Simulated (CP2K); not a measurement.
# Si2H4Cl2O (SMILES [SiH3]O[SiH](Cl)Cl): MNDOD

Aim: the vertical electron affinity of Si2H4Cl2O at MNDOD, from 2 runs. 

The results are computed with CP2K 2026.2.

1 further run of the same task is left out (set aside as unsound or not needed).

## 1. The molecule

Si2H4Cl2O has 9 atoms, charge 0, and is taken as a singlet. SMILES: `[SiH3]O[SiH](Cl)Cl`. The coordinates come from a PBE0-D4/def2-TZVP relaxation. This is one conformer, not always the lowest.

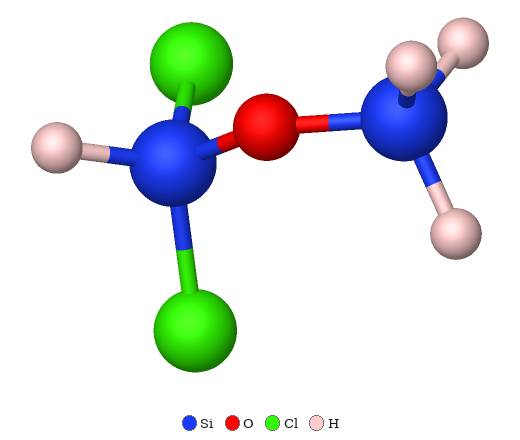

Viewed from a chosen angle; silicon blue, oxygen red, chlorine green, hydrogen pink.

## 2. Energy and forces at MNDOD

Contents of job.py:

```python
import numpy as np
from ase import Atoms
from ase.calculators.cp2k import CP2K

atoms = Atoms(['Si', 'O', 'Si', 'Cl', 'Cl', 'H', 'H', 'H', 'H'],
              positions=[(-1.499700, -0.523200, 0.020000),
                         (-0.219600, 0.500500, -0.159700),
                         (1.376000, 0.680200, -0.086800),
                         (2.028900, 0.361300, 1.818000),
                         (2.287500, -0.668900, -1.314500),
                         (-2.728400, 0.261800, -0.238000),
                         (-1.514900, -1.062200, 1.401600),
                         (-1.385400, -1.634500, -0.955200),
                         (1.744200, 2.038900, -0.502800)])
atoms.set_cell([13.0, 11.7, 11.1])
atoms.center()
cp2k_input = """
&FORCE_EVAL
    METHOD Quickstep
    &DFT
        CHARGE 0
        MULTIPLICITY 1
        ! Quickstep
        &QS
            METHOD MNDOD
            EPS_DEFAULT 1.0E-10
            &SE
                &COULOMB
                    CUTOFF [angstrom] 50
                    RC_RANGE [angstrom] 0
                &END COULOMB
                &EXCHANGE
                    CUTOFF [angstrom] 50
                    RC_RANGE [angstrom] 0
                &END EXCHANGE
            &END SE
        &END QS
        ! isolated system
        &POISSON
            PERIODIC NONE
            POISSON_SOLVER ANALYTIC
        &END POISSON
        ! self-consistent field
        &SCF
            SCF_GUESS ATOMIC
            EPS_SCF 1.0E-06
            MAX_SCF 50
            &OT ON
                MINIMIZER DIIS
                PRECONDITIONER FULL_SINGLE_INVERSE
            &END OT
            &OUTER_SCF
                EPS_SCF 1.0E-06
                MAX_SCF 8
            &END OUTER_SCF
        &END SCF
        ! extra output
        &PRINT
            &MOMENTS
                PERIODIC F
                REFERENCE COM
                MAX_MOMENT 1
            &END MOMENTS
            &MO_CUBES
                NLUMO 3
                NHOMO -1
                WRITE_CUBE F
            &END MO_CUBES
            &HIRSHFELD OFF
            &END HIRSHFELD
        &END PRINT
    &END DFT
    &SUBSYS
    &END SUBSYS
&END FORCE_EVAL
"""
cp2k = CP2K(command="cp2k.psmp -s", label="job", inp=cp2k_input, basis_set=None, basis_set_file=None, potential_file=None, pseudo_potential=None, xc=None, cutoff=None, max_scf=None, charge=None, uks=False,
            force_eval_method=None, print_level="LOW", poisson_solver=None, stress_tensor=False)
atoms.calc = cp2k
e = atoms.get_potential_energy()
f = atoms.get_forces()
print(f"energy = {e:.6f} eV")
print("forces (eV/angstrom):")
for s, v in zip(atoms.get_chemical_symbols(), f):
    print(f"{s:2s} {v[0]:10.5f} {v[1]:10.5f} {v[2]:10.5f}")
```

The run is started by

```bash
OMP_NUM_THREADS=1 python job.py
```

Log:

```text
energy = -1085.750891 eV
forces (eV/angstrom):
Si   -4.02942   -2.38209    0.33878
O    -1.80215    0.93815   -0.38948
Si    4.34613    2.36876   -0.39278
Cl    0.41111   -0.07174    0.81658
Cl    0.53422   -0.52086   -0.54709
H     0.96480   -0.80730    0.24921
H    -0.07652    0.37777   -1.22529
H    -0.19569    0.89232    0.90194
H    -0.15250   -0.79501    0.24814
```

job.out:

```text
CP2K| version string:                                       CP2K version 2026.2
 CP2K| Input file name                                                   job.inp

[... 11 lines left out ...]
 GLOBAL| CPU model name           Intel(R) Xeon(R) Platinum 8259CL CPU @ 2.50GHz
[... 10 lines left out ...]
 *** WARNING in qs_kind_types.F:2264 :: Information provided in the input ***
[... 80 lines left out ...]
  *** SCF run converged in    50 steps ***
[... 11 lines left out ...]
  outer SCF iter =    1 RMS gradient =   0.95E-06 energy =        -39.9006127930
[... 3 lines left out ...]
 SE_DIPOLE| Moment [a.u.]           0.19397411      -0.02809464       0.02561757
[... 3 lines left out ...]
 *** WARNING in qs_scf_post_se.F:140 :: Printing of MO cube files not ***
[... 28 lines left out ...]
 -------------------------------------------------------------------------------
```

Wall time 3.3 s (1 thread of Intel Xeon Platinum 8259CL at 2.50GHz (Skylake/Cascade Lake), shared host); peak memory 0.19 GiB.

## 3. The doublet anion

Contents of job.py:

```python
import numpy as np
from ase import Atoms
from ase.calculators.cp2k import CP2K

atoms = Atoms(['Si', 'O', 'Si', 'Cl', 'Cl', 'H', 'H', 'H', 'H'],
              positions=[(-1.499700, -0.523200, 0.020000),
                         (-0.219600, 0.500500, -0.159700),
                         (1.376000, 0.680200, -0.086800),
                         (2.028900, 0.361300, 1.818000),
                         (2.287500, -0.668900, -1.314500),
                         (-2.728400, 0.261800, -0.238000),
                         (-1.514900, -1.062200, 1.401600),
                         (-1.385400, -1.634500, -0.955200),
                         (1.744200, 2.038900, -0.502800)])
atoms.set_cell([13.0, 11.7, 11.1])
atoms.center()
inp = """
&FORCE_EVAL
  METHOD QUICKSTEP
  &DFT
    CHARGE -1
    MULTIPLICITY 2
    UKS T
    &QS
      METHOD MNDOD
      EPS_DEFAULT 1.0E-10
      &SE
        &COULOMB
          CUTOFF [angstrom] 50
          RC_RANGE [angstrom] 0
        &END COULOMB
        &EXCHANGE
          CUTOFF [angstrom] 50
          RC_RANGE [angstrom] 0
        &END EXCHANGE
      &END SE
    &END QS
    &POISSON
      PERIODIC NONE
      POISSON_SOLVER ANALYTIC
    &END POISSON
    &SCF
      SCF_GUESS ATOMIC
      EPS_SCF 1.0E-06
      MAX_SCF 30
      &OT
        MINIMIZER DIIS
        PRECONDITIONER FULL_ALL
      &END OT
      &OUTER_SCF
        EPS_SCF 1.0E-06
        MAX_SCF 10
      &END OUTER_SCF
    &END SCF
    &PRINT
      &MOMENTS
        PERIODIC F
        REFERENCE COM
        MAX_MOMENT 1
      &END MOMENTS
      &MO_CUBES
        NLUMO 5
        NHOMO -1
        WRITE_CUBE F
      &END MO_CUBES
      &HIRSHFELD OFF
      &END HIRSHFELD
    &END PRINT
  &END DFT
  &SUBSYS
  &END SUBSYS
&END FORCE_EVAL
"""
cp2k = CP2K(command="cp2k.psmp -s", label="calc", inp=inp, basis_set=None, basis_set_file=None, potential_file=None, pseudo_potential=None, xc=None, cutoff=None, max_scf=None, charge=None, uks=False,
            force_eval_method=None, print_level="LOW", poisson_solver=None, stress_tensor=False)
atoms.calc = cp2k
print("E / eV:", round(atoms.get_potential_energy(), 6))
forces = atoms.get_forces()
print(np.array2string(forces, precision=5, suppress_small=True))
print("largest force / (eV/A): %.4f" % np.linalg.norm(forces, axis=1).max())
```

The run is started by

```bash
OMP_NUM_THREADS=1 python job.py
```

Log:

```text
E / eV: -1086.237071
[[-1.63544 -1.08465  0.17088]
 [-5.28166  0.29186 -0.50188]
 [ 4.51817  2.96104 -0.57889]
 [ 1.21584 -0.24367  3.50666]
 [ 1.71516 -2.20608 -2.4592 ]
 [ 0.56734 -0.89889  0.24721]
 [-0.44107  0.1921  -1.13011]
 [-0.54953  0.67441  0.8574 ]
 [-0.1088   0.31388 -0.11208]]
largest force / (eV/A): 5.4329
```

calc.out:

```text
CP2K| version string:                                       CP2K version 2026.2
 CP2K| Input file name                                                  calc.inp

[... 16 lines left out ...]
 *** WARNING in qs_kind_types.F:2264 :: Information provided in the input ***
[... 8 lines left out ...]
 *** WARNING in qs_kind_types.F:2264 :: Information provided in the input ***
[... 94 lines left out ...]
  Heat of formation [kcal/mol]:                              -127.24642854512297
[... 22 lines left out ...]
  *** SCF run converged in    26 steps ***
[... 11 lines left out ...]
  outer SCF iter =    2 RMS gradient =   0.52E-06 energy =        -39.9184795835
[... 3 lines left out ...]
 SE_DIPOLE| Moment [a.u.]           1.10811999       0.37231538      -0.01916032
[... 3 lines left out ...]
 *** WARNING in qs_scf_post_se.F:140 :: Printing of MO cube files not ***
[... 28 lines left out ...]
 -------------------------------------------------------------------------------
```

It took 3.6 s on 1 thread of Intel Xeon Platinum 8259CL at 2.50GHz (Skylake/Cascade Lake), shared host; peak memory 0.19 GiB.

## 4. What came out

At MNDOD:

| quantity | value |
| --- | --- |
| singlet Si2H4Cl2O: total energy | -39.90061 Eh |
| singlet Si2H4Cl2O: dipole moment | 0.50 D |
| singlet Si2H4Cl2O: heat of formation | -149.9 kcal/mol |
| doublet anion: total energy | -39.91848 Eh |
| doublet anion: heat of formation | -161.1 kcal/mol |
| vertical electron affinity (to the doublet anion) | 0.486 eV |

In words: At fixed nuclei the extra electron is bound by 0.49 eV (11.2 kcal/mol). A minimal valence basis can't be trusted even for the sign of an electron affinity.
